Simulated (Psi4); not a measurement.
Single-point calculation, with input and output: C2H2O

System: C2H2O, multiplicity 3.
Method: B3LYP/def2-QZVP, UKS (Psi4 1.11).

The geometry comes from this level: GFN2-xTB.

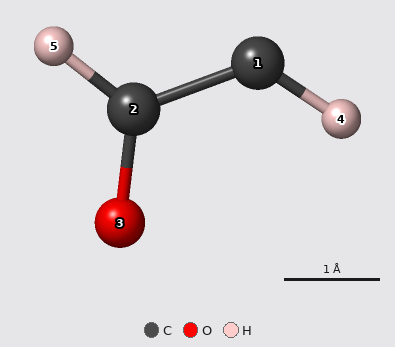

Fig. 1: The structure as given in the input (ball-and-stick view, seen at a tilt; atoms are numbered from 1 in the order of the input).

Summary

- outcome: converged
- total energy: −152.562107 hartree
- basis functions: 231
- ⟨S²⟩: 2.022
- dipole moment: 1.81 D
- hardware: 1 thread of AMD EPYC (Zen 3), 64 GiB of memory available, shared host
- wall time: 95 s
- peak memory: 1.1 GiB

The input (calc.in)
```
memory 1600 MB

molecule geom {
  0 3
  C     -0.278480    -0.846830     0.351420
  C      0.359550     0.352180     0.034740
  O     -0.176840     1.055050    -0.824630
  H     -1.192930    -1.196650    -0.097920
  H      1.288690     0.636240     0.536390
  symmetry c1
}

set basis def2-QZVP
set reference uks
set puream true
set scf_type df
set dft_radial_points 99
set dft_spherical_points 590
set maxiter 150

energy('b3lyp')
```

Run as:
```bash
psi4 -n 1 calc.in calc.out
```

Log
```
Psi4 1.11 release

   => Loading Basis Set <=

    Name: DEF2-QZVP
    Role: ORBITAL
    Keyword: BASIS

         ---------------------------------------------------------
                                   SCF
                              UKS Reference
                        1 Threads,   1525 MiB Core
         ---------------------------------------------------------

  ==> Geometry <==

    Molecular point group: c1
    Full point group: C1

    Geometry (in Angstrom), charge = 0, multiplicity = 3:

       Center              X                  Y                   Z               Mass
    ------------   -----------------  -----------------  -----------------  -----------------
         C           -0.236605024277    -1.093787866934     0.544563450032    12.000000000000
         C            0.401424975723     0.105222133066     0.227883450032    12.000000000000
         O           -0.134965024277     0.808092133066    -0.631486549968    15.994914619570
         H           -1.151055024277    -1.443607866934     0.095223450032     1.007825032230
         H            1.330564975723     0.389282133066     0.729533450032     1.007825032230

  Running in c1 symmetry.

  Rotational constants: A =      2.09889  B =      0.46468  C =      0.38045 [cm^-1]
  Rotational constants: A =  62923.21635  B =  13930.87271  C =  11405.70958 [MHz]
  Nuclear repulsion =   58.254226698927674

  Charge       = 0
  Multiplicity = 3
  Electrons    = 22
  Nalpha       = 12
  Nbeta        = 10

  ==> Algorithm <==

  SCF Algorithm Type is DF.
  DIIS enabled.
  MOM disabled.
  Fractional occupation disabled.
  Guess Type is SAD.
  Energy threshold   = 1.00e-06
  Density threshold  = 1.00e-06
  Integral threshold = 1.00e-12

  ==> Primary Basis <==

  Basis Set: DEF2-QZVP
    Blend: DEF2-QZVP
    Number of shells: 71
    Number of basis functions: 231
    Number of Cartesian functions: 286
    Spherical Harmonics?: true
    Max angular momentum: 4

  ==> DFT Potential <==

   => LibXC <=

    Version 7.1.2

   => Composite Functional: B3LYP <=

    B3LYP Hyb-GGA Exchange-Correlation Functional

    Deriv               =              1
    GGA                 =           TRUE
    Meta                =          FALSE

    Exchange Hybrid     =           TRUE
    MP2 Hybrid          =          FALSE

   => Exchange Functionals <=

    0.0800   Slater exchange
    0.7200         Becke 88

   => Exact (HF) Exchange <=

    0.2000               HF

   => Correlation Functionals <=

    0.1900   Vosko, Wilk & Nusair (VWN5_RPA)
    0.8100   Lee, Yang & Parr

   => LibXC Density Thresholds  <==

    XC_HYB_GGA_XC_B3LYP:  1.00E-15

   => Molecular Quadrature <=

    Radial Scheme          =       TREUTLER
    Pruning Scheme         =           NONE
    Nuclear Scheme         =       TREUTLER

    Blocking Scheme        =         OCTREE
    BS radius alpha        =              1
    Pruning alpha          =              1
    Radial Points          =             99
    Spherical Points       =            590
    Total Points           =         281912
    Total Blocks           =           2102
    Max Points             =            256
    Max Functions          =            229
    Weights Tolerance      =       1.00E-15

   => Loading Basis Set <=

    Name: (DEF2-QZVP AUX)
    Role: JKFIT
    Keyword: DF_BASIS_SCF

  ==> Integral Setup <==

  DFHelper Memory: AOs need 0.115 GiB; user supplied 0.115 GiB.
  SCF_SUBTYPE=INCORE selected. In-core MEM_DF algorithm will be used.
  Using in-core AOs.

  ==> MemDFJK: Density-Fitted J/K Matrices <==

    J tasked:                   Yes
    K tasked:                   Yes
    wK tasked:                   No
    Memory [MiB]:               118
    Algorithm:                 Core
    Schwarz Cutoff:           1E-12
    Mask sparsity (%):       0.8471
    Fitting Condition:        1E-10

   => Auxiliary Basis Set <=

  Basis Set: (DEF2-QZVP AUX)
    Blend: DEF2-UNIVERSAL-JKFIT
    Number of shells: 87
    Number of basis functions: 263
    Number of Cartesian functions: 311
    Spherical Harmonics?: true
    Max angular momentum: 4

  Cached 50.0% of DFT collocation blocks in 0.770 [GiB].

  Minimum eigenvalue in the overlap matrix is 1.0556006904E-04.
  Reciprocal condition number of the overlap matrix is 1.3484325597E-05.
    Using symmetric orthogonalization.

  ==> Pre-Iterations <==

  SCF Guess: Superposition of Atomic Densities via on-the-fly atomic UHF (no occupation information).

   -------------------------
    Irrep   Nso     Nmo
   -------------------------
     A        231     231
   -------------------------
    Total     231     231
   -------------------------

  ==> Iterations <==

                           Total Energy        Delta E     RMS |[F,P]|

   @DF-UKS iter SAD:  -151.94895059813368   -1.51949e+02   0.00000e+00
   @DF-UKS iter   1:  -152.39722068828129   -4.48270e-01   2.61325e-03 ADIIS/DIIS
   @DF-UKS iter   2:  -152.12289842503037    2.74322e-01   4.29831e-03 ADIIS/DIIS
   @DF-UKS iter   3:  -152.48944914182175   -3.66551e-01   1.70195e-03 ADIIS/DIIS
   @DF-UKS iter   4:  -152.56055041603153   -7.11013e-02   1.95762e-04 ADIIS/DIIS
   @DF-UKS iter   5:  -152.56144754040909   -8.97124e-04   1.32873e-04 ADIIS/DIIS
   @DF-UKS iter   6:  -152.56200042415682   -5.52884e-04   3.73321e-05 DIIS
   @DF-UKS iter   7:  -152.56208611577810   -8.56916e-05   1.26058e-05 DIIS
   @DF-UKS iter   8:  -152.56210586427008   -1.97485e-05   4.51878e-06 DIIS
   @DF-UKS iter   9:  -152.56210724369805   -1.37943e-06   1.28012e-06 DIIS
   @DF-UKS iter  10:  -152.56210736374592   -1.20048e-07   4.13332e-07 DIIS
  Energy and wave function converged.

  ==> Post-Iterations <==

   Electrons on quadrature grid:
      Nalpha   =   11.9999999411 ; deviation = -5.894e-08
      Nbeta    =    9.9999999461 ; deviation = -5.395e-08
      Ntotal   =   21.9999998871 ; deviation = -1.129e-07

   @Spin Contamination Metric:   2.152946689E-02
   @S^2 Expected:                2.000000000E+00
   @S^2 Observed:                2.021529467E+00
   @S   Expected:                1.000000000E+00
   @S   Observed:                1.000000000E+00

    Orbital Energies [Eh]
    ---------------------

    Alpha Occupied:

       1A    -19.162760     2A    -10.276294     3A    -10.251368
       4A     -1.079555     5A     -0.774448     6A     -0.603307
       7A     -0.495948     8A     -0.479385     9A     -0.445162
      10A     -0.334755    11A     -0.287522    12A     -0.282334

    Alpha Virtual:

      13A     -0.021743    14A      0.038904    15A      0.041840
      16A      0.095619    17A      0.111584    18A      0.124718
      19A      0.134198    20A      0.177349    21A      0.197420
      22A      0.228937    23A      0.255438    24A      0.289252
      25A      0.306454    26A      0.330589    27A      0.357816
      28A      0.377226    29A      0.429415    30A      0.430445
      31A      0.441893    32A      0.474260    33A      0.535338
      34A      0.605571    35A      0.606920    36A      0.656592
      37A      0.696256    38A      0.708883    39A      0.718664
      40A      0.726519    41A      0.735687    42A      0.762919
      43A      0.772161    44A      0.801585    45A      0.845868
      46A      0.849523    47A      0.895192    48A      0.904128
      49A      0.918284    50A      1.008561    51A      1.027758
      52A      1.108288    53A      1.142364    54A      1.263311
      55A      1.267716    56A      1.335472    57A      1.339372
      58A      1.404111    59A      1.455220    60A      1.462845
      61A      1.475245    62A      1.595358    63A      1.632437
      64A      1.659087    65A      1.691093    66A      1.692423
      67A      1.769009    68A      1.814121    69A      1.820086
      70A      1.848611    71A      1.890903    72A      1.907870
      73A      1.943187    74A      1.967926    75A      1.987324
      76A      2.021196    77A      2.032792    78A      2.063682
      79A      2.169819    80A      2.179072    81A      2.200534
      82A      2.202922    83A      2.261394    84A      2.317385
      85A      2.354381    86A      2.387718    87A      2.432219
      88A      2.456900    89A      2.500186    90A      2.504542
      91A      2.530682    92A      2.546534    93A      2.567889
      94A      2.687052    95A      2.700834    96A      2.842317
      97A      2.861982    98A      2.869839    99A      3.120961
     100A      3.125787   101A      3.164091   102A      3.208808
     103A      3.226652   104A      3.292820   105A      3.354176
     106A      3.401047   107A      3.420387   108A      3.540752
     109A      3.658794   110A      3.695064   111A      3.757763
     112A      3.773830   113A      3.789412   114A      3.939693
     115A      3.950786   116A      4.002160   117A      4.092989
     118A      4.225896   119A      4.336708   120A      4.414023
     121A      4.464046   122A      4.594523   123A      4.690463
     124A      4.738246   125A      4.751423   126A      4.780480
     127A      4.830890   128A      4.857552   129A      4.931696
     130A      5.010357   131A      5.057515   132A      5.219457
     133A      5.304535   134A      5.355643   135A      5.393889
     136A      5.483026   137A      5.529730   138A      5.554171
     139A      5.624469   140A      5.645710   141A      5.653395
     142A      5.715186   143A      5.746852   144A      5.789774
     145A      5.862467   146A      5.887371   147A      5.980858
     148A      5.998495   149A      6.008783   150A      6.049110
     151A      6.066207   152A      6.075329   153A      6.082297
     154A      6.161512   155A      6.187553   156A      6.207055
     157A      6.278957   158A      6.279652   159A      6.395477
     160A      6.515639   161A      6.599099   162A      6.605885
     163A      6.695456   164A      6.724017   165A      6.750969
     166A      6.784691   167A      6.929088   168A      7.172693
     169A      7.240462   170A      7.300204   171A      7.361833
     172A      7.363147   173A      7.415545   174A      7.441461
     175A      7.520289   176A      7.559936   177A      7.659557
     178A      7.696761   179A      7.699537   180A      7.816751
     181A      7.864964   182A      7.992448   183A      8.045611
     184A      8.146237   185A      8.183029   186A      8.200708
     187A      8.300672   188A      8.356542   189A      8.439362
     190A      8.553116   191A      8.667000   192A      8.826964
     193A      8.843455   194A      8.867237   195A      9.040176
     196A      9.102258   197A      9.104994   198A      9.316259
     199A      9.573982   200A      9.634880   201A      9.747980
     202A      9.786180   203A      9.843068   204A      9.844019
     205A     10.027569   206A     10.087957   207A     10.220578
     208A     10.289347   209A     10.713589   210A     10.946738
     211A     10.964325   212A     11.052568   213A     11.371697
     214A     11.462427   215A     11.717818   216A     11.745528
     217A     11.902546   218A     12.035868   219A     12.072664
     220A     12.194014   221A     12.500767   222A     12.970168
     223A     13.361109   224A     13.987222   225A     14.243485
     226A     27.961751   227A     28.616396   228A     48.009334
     229A    146.984976   230A    147.640884   231A    253.089173

    Beta Occupied:

       1A    -19.149280     2A    -10.277649     3A    -10.226662
       4A     -1.054188     5A     -0.725184     6A     -0.586787
       7A     -0.474943     8A     -0.460606     9A     -0.400640
      10A     -0.288964

    Beta Virtual:

      11A     -0.144104    12A     -0.125331    13A      0.014308
      14A      0.040598    15A      0.048848    16A      0.103597
      17A      0.119653    18A      0.136524    19A      0.140605
      20A      0.193062    21A      0.206360    22A      0.233020
      23A      0.266375    24A      0.292535    25A      0.324108
      26A      0.343330    27A      0.361372    28A      0.389179
      29A      0.450195    30A      0.453108    31A      0.453921
      32A      0.482834    33A      0.552810    34A      0.615976
      35A      0.618239    36A      0.668123    37A      0.713181
      38A      0.716398    39A      0.736053    40A      0.746640
      41A      0.775573    42A      0.775934    43A      0.780700
      44A      0.809168    45A      0.858994    46A      0.862594
      47A      0.905056    48A      0.919051    49A      0.934383
      50A      1.018449    51A      1.039359    52A      1.110377
      53A      1.152653    54A      1.274425    55A      1.282192
      56A      1.350270    57A      1.354550    58A      1.413666
      59A      1.475929    60A      1.476370    61A      1.485495
      62A      1.628616    63A      1.661493    64A      1.672560
      65A      1.713116    66A      1.715620    67A      1.789771
      68A      1.834297    69A      1.847875    70A      1.872980
      71A      1.912150    72A      1.935263    73A      1.964675
      74A      1.990152    75A      2.001935    76A      2.043578
      77A      2.060938    78A      2.079099    79A      2.192938
      80A      2.195872    81A      2.218523    82A      2.251793
      83A      2.270540    84A      2.320980    85A      2.371432
      86A      2.401340    87A      2.446597    88A      2.480039
      89A      2.526548    90A      2.529835    91A      2.549906
      92A      2.576189    93A      2.580607    94A      2.694128
      95A      2.712493    96A      2.855275    97A      2.881718
      98A      2.882237    99A      3.130492   100A      3.140240
     101A      3.177467   102A      3.221046   103A      3.245948
     104A      3.314462   105A      3.367762   106A      3.424879
     107A      3.434295   108A      3.559386   109A      3.679835
     110A      3.713109   111A      3.776644   112A      3.791223
     113A      3.816853   114A      3.961950   115A      3.972808
     116A      4.024901   117A      4.119271   118A      4.243304
     119A      4.352339   120A      4.429797   121A      4.477886
     122A      4.605825   123A      4.711800   124A      4.771981
     125A      4.815691   126A      4.823742   127A      4.858582
     128A      4.881636   129A      4.961108   130A      5.034336
     131A      5.082052   132A      5.233203   133A      5.331651
     134A      5.379545   135A      5.408321   136A      5.515911
     137A      5.559241   138A      5.577828   139A      5.636830
     140A      5.675673   141A      5.694060   142A      5.749303
     143A      5.763567   144A      5.803648   145A      5.890216
     146A      5.925480   147A      5.994808   148A      6.044112
     149A      6.057238   150A      6.079457   151A      6.087317
     152A      6.097806   153A      6.103124   154A      6.204472
     155A      6.223860   156A      6.236972   157A      6.296384
     158A      6.318668   159A      6.422766   160A      6.546482
     161A      6.622746   162A      6.635627   163A      6.719454
     164A      6.758787   165A      6.774075   166A      6.817394
     167A      6.971398   168A      7.182275   169A      7.259189
     170A      7.308043   171A      7.373831   172A      7.377883
     173A      7.430076   174A      7.454369   175A      7.525887
     176A      7.573045   177A      7.668906   178A      7.703818
     179A      7.707401   180A      7.826897   181A      7.874600
     182A      8.000106   183A      8.050078   184A      8.151417
     185A      8.195217   186A      8.207532   187A      8.332002
     188A      8.366488   189A      8.441521   190A      8.558723
     191A      8.673501   192A      8.846707   193A      8.873392
     194A      8.886746   195A      9.053820   196A      9.115680
     197A      9.123295   198A      9.328633   199A      9.585872
     200A      9.647520   201A      9.764699   202A      9.795346
     203A      9.853423   204A      9.860671   205A     10.047363
     206A     10.109671   207A     10.241235   208A     10.304841
     209A     10.726119   210A     10.968381   211A     11.006855
     212A     11.080187   213A     11.400306   214A     11.492143
     215A     11.737003   216A     11.776785   217A     11.921392
     218A     12.081053   219A     12.086945   220A     12.236186
     221A     12.508052   222A     13.006357   223A     13.376213
     224A     14.019184   225A     14.256849   226A     27.993318
     227A     28.625972   228A     48.028925   229A    146.995150
     230A    147.643914   231A    253.095147

    Final Occupation by Irrep:
              A
    DOCC [    10 ]
    SOCC [     2 ]
    NA   [    12 ]
    NB   [    10 ]

  @DF-UKS Final Energy:  -152.56210736374592

   => Energetics <=

    Nuclear Repulsion Energy =             58.2542266989276740
    One-Electron Energy =                -321.8239187466707563
    Two-Electron Energy =                 127.2650835736688038
    DFT Exchange-Correlation Energy =     -16.2574988896715986
    Empirical Dispersion Energy =           0.0000000000000000
    VV10 Nonlocal Energy =                  0.0000000000000000
    Total Energy =                       -152.5621073637459233

  UHF NO Occupations:
  HONO-2 :   10  A 1.9918396
  HONO-1 :   11  A 1.0000000
  HONO-0 :   12  A 1.0000000
  LUNO+0 :   13  A 0.0081604
  LUNO+1 :   14  A 0.0016541
  LUNO+2 :   15  A 0.0004956
  LUNO+3 :   16  A 0.0003053

Computation Completed

Properties will be evaluated at   0.000000,   0.000000,   0.000000 [a0]

Properties computed using the SCF density matrix

 Multipole Moments:

 ------------------------------------------------------------------------------------
     Multipole            Electronic (a.u.)      Nuclear  (a.u.)        Total (a.u.)
 ------------------------------------------------------------------------------------

 L = 1.  Multiply by 2.5417464519 to convert [e a0] to [Debye]
 Dipole X            :          0.0064595            0.1676366            0.1740961
 Dipole Y            :          0.4743910           -0.9845153           -0.5101243
 Dipole Z            :         -0.3061926            0.7701501            0.4639575
 Magnitude           :                                                    0.7111911

 ------------------------------------------------------------------------------------

	total time  =         92 seconds =       1.53 minutes

    Psi4 run time: 0:01:32.27
```
